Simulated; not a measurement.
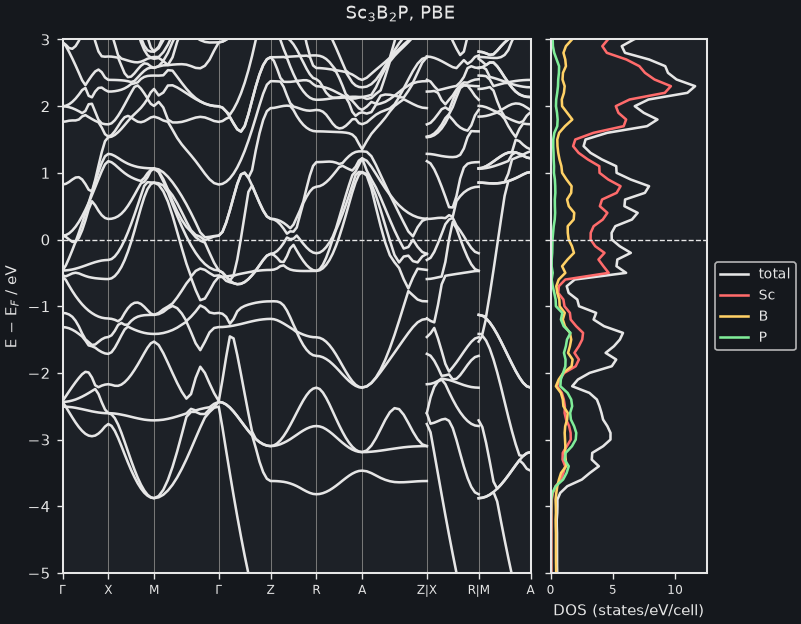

Band structure and density of states. Energies are counted from the Fermi level. The partial curves are projected on Löwdin-orthogonalised atomic shells.

Question: What lattice type does the k path imply?

Answer: A primitive tetragonal lattice: the path Γ–X–M–Γ–Z–R–A–Z|X–R|M–A runs through the special points of its Brillouin zone.

Calculation on Sc3B2P, space group P4/mmm, 6 atoms in the cell; a = 5.14 Å, b = 5.14 Å, c = 4.54 Å, α = 90.00°, β = 90.00°, γ = 90.00°.

DFT PBE, scalar-relativistic, plane waves, PAW, no spin polarisation, 8×8×8 k mesh, 420 eV cutoff, Gaussian smearing of 0.1 eV.

Question: Metal, semiconductor or insulator?

Answer: A metal: bands cross the Fermi level along this path.

Question: What carries the states at the Fermi level?

Answer: By projected weight, the states within 0.3 eV of the Fermi level are Sc (70 %) and B (30 %).

Question: Which levels at Z lie nearest to the Fermi level?

Answer: At Z the nearest levels lie 0.21 eV below and 0.31 eV above the Fermi level.

Question: Where is the tallest peak in the window, and which states make it?

Answer: The tallest peak in the window is at 2.3 eV; by projected weight it is Sc (85 %).

The structure is an invented one, so it need not be a known or stable phase.

The PBE single point behind this (6 atoms in its input) took 4.6 min (wall time) on one thread of Intel Xeon at 2.5 GHz (Skylake/Cascade Lake), with a peak memory of 0.64 GiB. Launch command: `dft run input.yaml --threads 1 --pin off --max-ram 2560MiB --backend cpu --events-out ev --progress --plain --runs-dir out`. The host was shared with other jobs. The program was a development build.
